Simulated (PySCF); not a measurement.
**Run report: BNH₄, frequency calculation**

- system: BNH₄
- method: RKS PBE0-D4/def2-TZVP, density fitting (PySCF 2.14.0)

The geometry comes from this level: PBE0-D4/def2-TZVP.

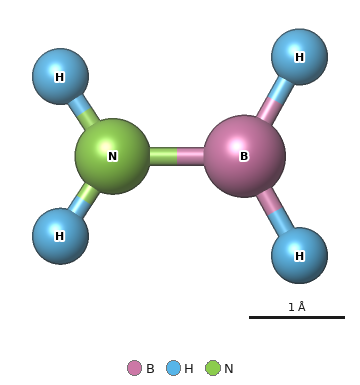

Figure 1. The structure (ball-and-stick view, seen at a tilt). Bond lengths as drawn: B–H 1.20 Å, B–N 1.38 Å and H–N 1.01 Å.

Input:
```python
import json, numpy as np
from pyscf import gto, scf, dft, mp, cc
EV, BOHR = 27.211386245988, 0.529177210903
mol = gto.M(atom="""
B -1.243461 -0.994089 -0.078489
H -0.619630 -1.648183 -0.863306
H -1.935292 -0.079977 -0.422950
N -1.162126 -1.304186 1.268814
H -1.658601 -0.797657 1.982030
H -0.601222 -2.057854 1.628153
""", basis="def2-tzvp", charge=0, spin=0, max_memory=8670, verbose=0)
def mean_field(mol, dm=None):
    mf = dft.RKS(mol, xc="pbe0").density_fit()
    mf.conv_tol = 1e-9; mf.grids.level = 4
    mf.kernel(dm0=dm)
    if not mf.converged: mf = mf.newton().run(mf.mo_coeff, mf.mo_occ)
    assert mf.converged
    return mf
def d4(mol):
    from pyscf.dispersion.dftd4 import DFTD4Dispersion
    real = gto.M(atom=[(mol.atom_pure_symbol(i), mol.atom_coord(i)) for i in range(6)], unit='B', charge=mol.charge, spin=None, basis='def2-svp', verbose=0)
    r = DFTD4Dispersion(real, xc="pbe0", atm=True).get_dispersion(grad=True); return r["energy"], r["gradient"]
def energy_and_gradient(mol, dm=None):
    mf = mean_field(mol, dm); e, g = d4(mol)
    return mf, (mf.e_tot + e) * EV, (mf.nuc_grad_method().kernel()[:6] + g) * EV / BOHR
out = {}
from pyscf.hessian import thermo
mf = mean_field(mol); n = mol.natm; h = mf.Hessian().kernel(); x0 = mol.atom_coords()
for i in range(n):
    for a in range(3):
        g = []
        for s in (1, -1):
            x = x0.copy(); x[i, a] += s * 0.005; g.append(d4(mol.set_geom_(x, unit='B', inplace=False))[1])
        h[i, :, a, :] += (g[0] - g[1]) / 0.01
for i in range(n): h[i, i] -= h[i].sum(0)  # translational sum rule: the analytic Hessian lacks the grid's response
w = thermo.harmonic_analysis(mol, h, imaginary_freq=False)['freq_wavenumber']; r = w[w > 0] * 1.239842e-4; T = [298.15, 498.15, 698.15, 898.15]
print("Vibrations: " + " ".join(f"{a:.2f}" for a in w) + f" cm⁻¹, zero-point energy {r.sum() / 2:.6f} eV")
A = [r.sum() / 2 + 8.617333e-5 * t * np.log(1 - np.exp(-r / 8.617333e-5 / t)).sum() for t in T]
out.update(energy=(mf.e_tot + d4(mol)[0]) * EV, converged=True, hessian=(h.transpose(0, 2, 1, 3).reshape(3 * n, -1) * EV / BOHR**2).round(5).tolist(), temperatures=T, free_energy=A)
out['s2'] = mf.spin_square()[0]; out['nelec'] = mol.nelec
print(f"Total energy {out['energy']:.6f} eV, <S^2> {out['s2']:.4f}")
json.dump(out, open("out.json", "w"), default=float)
```

Hardware: 4 threads of Intel Xeon @ 2.50GHz, 180 GiB of memory available, shared host.

Launch command:
```bash
OMP_NUM_THREADS=4 python run.py
```

What the program printed:
```
Vibrations: 628.21 742.62 860.32 1010.19 1135.24 1153.37 1373.20 1645.28 2575.64 2657.36 3615.69 3709.72 cm⁻¹, zero-point energy 1.308457 eV
Total energy -2230.366118 eV, <S^2> 0.0000
```

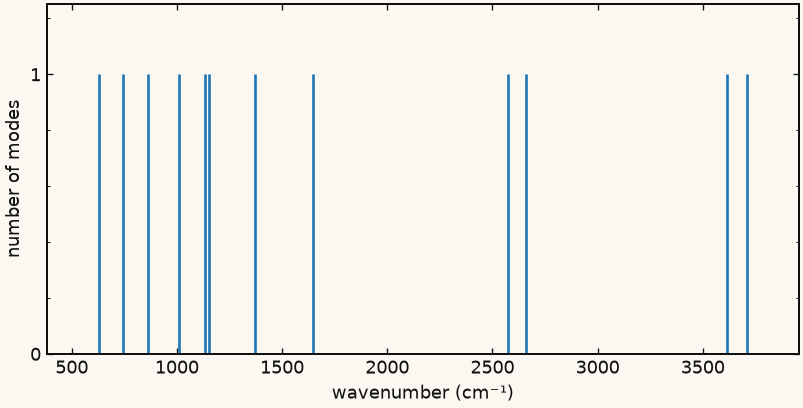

Figure 2. Harmonic vibrational wavenumbers from the force constants; neighbouring modes closer than 14 cm⁻¹ are counted in one stick. 12 modes from 628 to 3710 cm⁻¹, none imaginary.

Results in brief:

| quantity | value |
| --- | --- |
| outcome | converged |
| total energy | −2230.3661 eV |
| wall time | 57 s (CPU time 3 min) |
| peak memory | 1.2 GiB |
